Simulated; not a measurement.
Consider BP (slab).

Input file:

```
crystal:
  lattice:
    - [3.002, 0.0, 0.0]
    - [-1.501, 2.5998082621, 0.0]
    - [0.0, 0.0, 28.0]
  atoms:
    - { symbol: B, position: [0.3333333333, 0.6666666667, 0.5025535714] }
    - { symbol: P, position: [0.6666666667, 0.3333333333, 0.4974464286] }
  periodic: [true, true, false]
basis:
  ecutwfc: 420
kpoints:
  mp_grid: { grid: [12, 12, 1] }
hamiltonian:
  xc: lda
scf:
  occupations: { method: gaussian, width: 0.02 }
output:
  forces: true
  stress: true
  eigenvalues: true
  write_density: true
  write_potential: true
  elf: true
  volumetric_format: npy
```

Run with:

```sh
dft run input.yaml --threads 1 --pin off --max-ram 3072MiB --backend cpu --events-out ev --progress --plain --runs-dir out
```

All numbers below come from an electronic-structure code, DFT LDA, scalar-relativistic, plane waves, PAW.

> What can the converged valence pseudo-density and electron localisation function tell about the bonding?

B–P (1.74 Å): the density is about 1.2 e/Å³ at the midpoint; the ELF peaks at about 0.95 between the atoms, as expected for localised, covalent bonding.

> Does the calculation make it a metal, or give it a gap?

It is gapped, with a Kohn–Sham gap of 0.64 eV on the k-point mesh, an upper bound to the gap of this method.

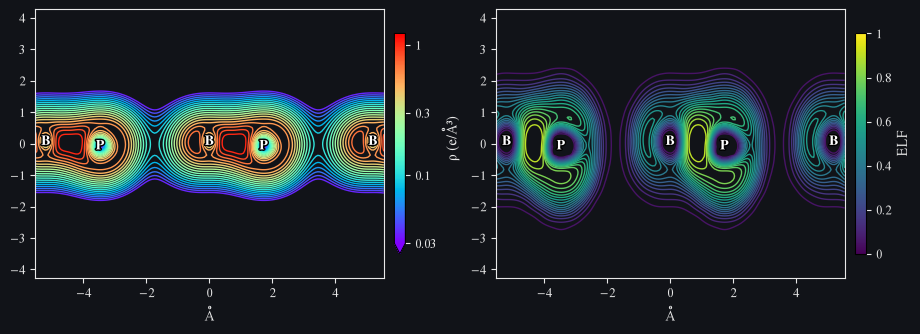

Computed valence pseudo-density and electron localisation function on the (110) plane of the calculation cell, a cut from vacuum to vacuum, in this order. 

The LDA single point behind this (2 atoms in its input) took 5.8 s of wall time on one thread of Intel Xeon Platinum 8375C (Ice Lake), with a peak memory of 0.41 GiB. The host was shared with other jobs. The program was a development build.
